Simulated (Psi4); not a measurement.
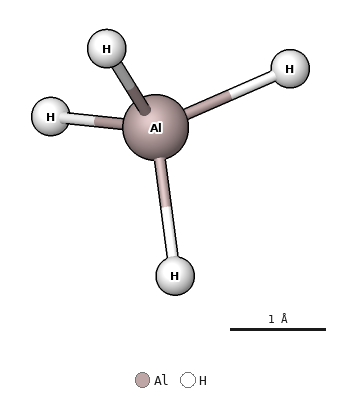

**Figure 1.** The structure (ball-and-stick view, seen at a tilt). Sticks mark near contacts. Bond lengths as drawn: Al–H 1.63 Å.

# Single-point calculation, with input and output: AlH₄ (charge −1)

- system: AlH₄, charge −1, SMILES [AlH4-]
- method: BP86/aug-cc-pVDZ, RKS (Psi4 1.11)

The geometry comes from this level: GFN2-xTB.

## The input (input.in)
```
memory 1600 MB

molecule molecule1 {
  -1 1
  Al    -0.000020     0.000060    -0.001080
  H      1.443510    -0.504270     0.556410
  H     -1.182970    -0.604500     0.939130
  H     -0.203840    -0.517130    -1.530710
  H     -0.056670     1.625850     0.036250
  symmetry c1
}

set basis aug-cc-pVDZ
set reference rks
set puream true
set scf_type pk
set dft_radial_points 150
set dft_spherical_points 974

E, wfn = energy("bp86", return_wfn=True)
print_variables()
```

Run on 1 thread of Intel Xeon (Granite Rapids), 16 GiB of memory available, shared host.

Launch command:
```bash
psi4 -n 1 input.in input.out
```

## What the program printed
```
Psi4 1.11 release

   => Loading Basis Set <=

    Name: AUG-CC-PVDZ
    Role: ORBITAL
    Keyword: BASIS

         ---------------------------------------------------------
                                   SCF
                              RKS Reference
                        1 Threads,   1525 MiB Core
         ---------------------------------------------------------

  ==> Geometry <==

    Molecular point group: c1
    Full point group: C1

    Geometry (in Angstrom), charge = -1, multiplicity = 1:

       Center              X                  Y                   Z               Mass
    ------------   -----------------  -----------------  -----------------  -----------------
         AL          -0.000003574673     0.000009424138    -0.000175483942    26.981538530000
         H            1.443526425327    -0.504320575862     0.557314516058     1.007825032230
         H           -1.182953574673    -0.604550575862     0.940034516058     1.007825032230
         H           -0.203823574673    -0.517180575862    -1.529805483942     1.007825032230
         H           -0.056653574673     1.625799424138     0.037154516058     1.007825032230

  Running in c1 symmetry.

  Rotational constants: A =      2.37020  B =      2.36768  C =      2.36687 [cm^-1]
  Rotational constants: A =  71056.81691  B =  70981.25435  C =  70956.97818 [MHz]
  Nuclear repulsion =   18.102884358391940

  Charge       = -1
  Multiplicity = 1
  Electrons    = 18
  Nalpha       = 9
  Nbeta        = 9

  ==> Algorithm <==

  SCF Algorithm Type is PK.
  DIIS enabled.
  MOM disabled.
  Fractional occupation disabled.
  Guess Type is SAD.
  Energy threshold   = 1.00e-06
  Density threshold  = 1.00e-06
  Integral threshold = 1.00e-12

  ==> Primary Basis <==

  Basis Set: AUG-CC-PVDZ
    Blend: AUG-CC-PVDZ
    Number of shells: 31
    Number of basis functions: 63
    Number of Cartesian functions: 65
    Spherical Harmonics?: true
    Max angular momentum: 2

  ==> DFT Potential <==

   => LibXC <=

    Version 7.1.2

   => Composite Functional: BP86 <=

    BP86 GGA Exchange-Correlation Functional

    Deriv               =              1
    GGA                 =           TRUE
    Meta                =          FALSE

    Exchange Hybrid     =          FALSE
    MP2 Hybrid          =          FALSE

   => Exchange Functionals <=

    1.0000     XC_GGA_X_B88

   => Correlation Functionals <=

    1.0000     XC_GGA_C_P86

   => LibXC Density Thresholds  <==

    XC_GGA_C_P86:  1.00E-15
    XC_GGA_X_B88:  1.00E-15

   => Molecular Quadrature <=

    Radial Scheme          =       TREUTLER
    Pruning Scheme         =           NONE
    Nuclear Scheme         =       TREUTLER

    Blocking Scheme        =         OCTREE
    BS radius alpha        =              1
    Pruning alpha          =              1
    Radial Points          =            150
    Spherical Points       =            974
    Total Points           =         708287
    Total Blocks           =           4869
    Max Points             =            256
    Max Functions          =             63
    Weights Tolerance      =       1.00E-15

  ==> Integral Setup <==

  Using in-core PK algorithm.
   Calculation information:
      Number of atoms:                   5
      Number of AO shells:              31
      Number of primitives:             81
      Number of atomic orbitals:        65
      Number of basis functions:        63

      Integral cutoff                 1.00e-12
      Number of threads:                 1

  Performing in-core PK
  Using 4066272 doubles for integral storage.
  We computed 123256 shell quartets total.
  Whereas there are 123256 unique shell quartets.

  ==> DiskJK: Disk-Based J/K Matrices <==

    J tasked:                  Yes
    K tasked:                   No
    wK tasked:                  No
    Memory [MiB]:              120
    Schwarz Cutoff:          1E-12

  Cached 50.0% of DFT collocation blocks in 0.630 [GiB].

  Minimum eigenvalue in the overlap matrix is 6.8315042813E-04.
  Reciprocal condition number of the overlap matrix is 9.2380497733E-05.
    Using symmetric orthogonalization.

  ==> Pre-Iterations <==

  SCF Guess: Superposition of Atomic Densities via on-the-fly atomic UHF (no occupation information).

   -------------------------
    Irrep   Nso     Nmo
   -------------------------
     A         63      63
   -------------------------
    Total      63      63
   -------------------------

  ==> Iterations <==

                        Total Energy        Delta E     RMS |[F,P]|

   @RKS iter SAD:  -244.36708765925474   -2.44367e+02   0.00000e+00
   @RKS iter   1:  -244.73177414000969   -3.64686e-01   5.20382e-03 ADIIS/DIIS
   @RKS iter   2:  -244.76641728786015   -3.46431e-02   4.51116e-03 ADIIS/DIIS
   @RKS iter   3:  -244.86322988632062   -9.68126e-02   5.02463e-04 ADIIS/DIIS
   @RKS iter   4:  -244.86436860238862   -1.13872e-03   9.84051e-05 DIIS
   @RKS iter   5:  -244.86440705962394   -3.84572e-05   1.04897e-05 DIIS
   @RKS iter   6:  -244.86440747049528   -4.10871e-07   7.37456e-07 DIIS
  Energy and wave function converged.

  ==> Post-Iterations <==

   Electrons on quadrature grid:
      Ntotal   =   17.9999984898 ; deviation = -1.510e-06

    Orbital Energies [Eh]
    ---------------------

    Doubly Occupied:

       1A    -55.195673     2A     -3.694427     3A     -2.297510
       4A     -2.297506     5A     -2.297502     6A     -0.168575
       7A     -0.046766     8A     -0.046614     9A     -0.046529

    Virtual:

      10A      0.110138    11A      0.110140    12A      0.110143
      13A      0.125810    14A      0.178995    15A      0.179000
      16A      0.179002    17A      0.191124    18A      0.206177
      19A      0.206224    20A      0.206314    21A      0.221330
      22A      0.221334    23A      0.329367    24A      0.362226
      25A      0.362281    26A      0.362362    27A      0.373653
      28A      0.386342    29A      0.386369    30A      0.386377
      31A      0.440304    32A      0.440328    33A      0.461430
      34A      0.461472    35A      0.461625    36A      0.556645
      37A      0.556812    38A      0.556856    39A      0.610445
      40A      0.610561    41A      0.610956    42A      0.755454
      43A      0.755514    44A      0.773212    45A      0.852869
      46A      0.852994    47A      0.853009    48A      1.075845
      49A      1.129724    50A      1.129877    51A      1.129897
      52A      1.742614    53A      1.742671    54A      1.742694
      55A      1.847304    56A      1.847431    57A      1.847763
      58A      1.884932    59A      1.885012    60A      1.924762
      61A      2.000685    62A      2.000988    63A      2.001355

    Final Occupation by Irrep:
              A
    DOCC [     9 ]
    NA   [     9 ]
    NB   [     9 ]

  @RKS Final Energy:  -244.86440747049528

   => Energetics <=

    Nuclear Repulsion Energy =             18.1028843583919397
    One-Electron Energy =                -379.3101569918920859
    Two-Electron Energy =                 136.6282160702336057
    DFT Exchange-Correlation Energy =     -20.2853509072287146
    Empirical Dispersion Energy =           0.0000000000000000
    VV10 Nonlocal Energy =                  0.0000000000000000
    Total Energy =                       -244.8644074704952800

Computation Completed

Properties will be evaluated at   0.000000,   0.000000,   0.000000 [a0]

Properties computed using the SCF density matrix

 Multipole Moments:

 ------------------------------------------------------------------------------------
     Multipole            Electronic (a.u.)      Nuclear  (a.u.)        Total (a.u.)
 ------------------------------------------------------------------------------------

 L = 1.  Multiply by 2.5417464519 to convert [e a0] to [Debye]
 Dipole X            :         -0.0001828            0.0000930           -0.0000898
 Dipole Y            :          0.0006231           -0.0002453            0.0003778
 Dipole Z            :         -0.0080959            0.0045670           -0.0035289
 Magnitude           :                                                    0.0035502

 ------------------------------------------------------------------------------------

	total time  =          9 seconds =       0.15 minutes

  Variable Map:
  ----------------------------------------------------------------------------
  "CURRENT ENERGY"              =>    -244.864407470495
  "CURRENT REFERENCE ENERGY"    =>    -244.864407470495
  "DD SOLVATION ENERGY"         =>       0.000000000000
  "DFT FUNCTIONAL TOTAL ENERGY" =>    -244.864407470495
  "DFT TOTAL ENERGY"            =>    -244.864407470495
  "DFT VV10 ENERGY"             =>       0.000000000000
  "DFT XC ENERGY"               =>     -20.285350907229
  "GRID ELECTRONS ALPHA"        =>       8.999999244905
  "GRID ELECTRONS BETA"         =>       8.999999244905
  "GRID ELECTRONS TOTAL"        =>      17.999998489810
  "NUCLEAR REPULSION ENERGY"    =>      18.102884358392
  "ONE-ELECTRON ENERGY"         =>    -379.310156991892
  "PCM POLARIZATION ENERGY"     =>       0.000000000000
  "PE ENERGY"                   =>       0.000000000000
  "SCF ITERATION ENERGY"        =>    -244.864407470495
  "SCF ITERATIONS"              =>       6.000000000000
  "SCF TOTAL ENERGY"            =>    -244.864407470495
  "TWO-ELECTRON ENERGY"         =>     136.628216070234
  "XC GRID RADIAL POINTS"       =>     150.000000000000
  "XC GRID SPHERICAL POINTS"    =>     974.000000000000
  "XC GRID TOTAL POINTS"        =>  708287.000000000000

  Array Variable Map:
  ----------------------------------------------------------------------------
  "CURRENT DIPOLE"              =>      -0.000089817643 ... -0.003528893987 1 by 3
  "SCF DIPOLE"                  =>      -0.000089817643 ... -0.003528893987 1 by 3
  "SCF TOTAL ENERGIES"          =>    -244.367087659255 ... -244.864407470495 1 by 7

    Psi4 run time: 0:00:08.32
```

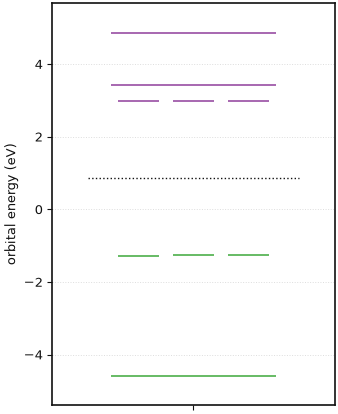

**Figure 2.** Orbital energies near the frontier; the dotted line parts filled from empty levels, and levels within 0.02 eV of each other stand side by side. Highest filled −1.27 eV, lowest empty 3.00 eV, 4.27 eV apart.

## Summary

- outcome: converged
- total energy: −244.864407 hartree
- basis functions: 63
- HOMO: −1.27 eV
- LUMO: 3.00 eV
- wall time: 9.3 s
- peak memory: 1 GiB
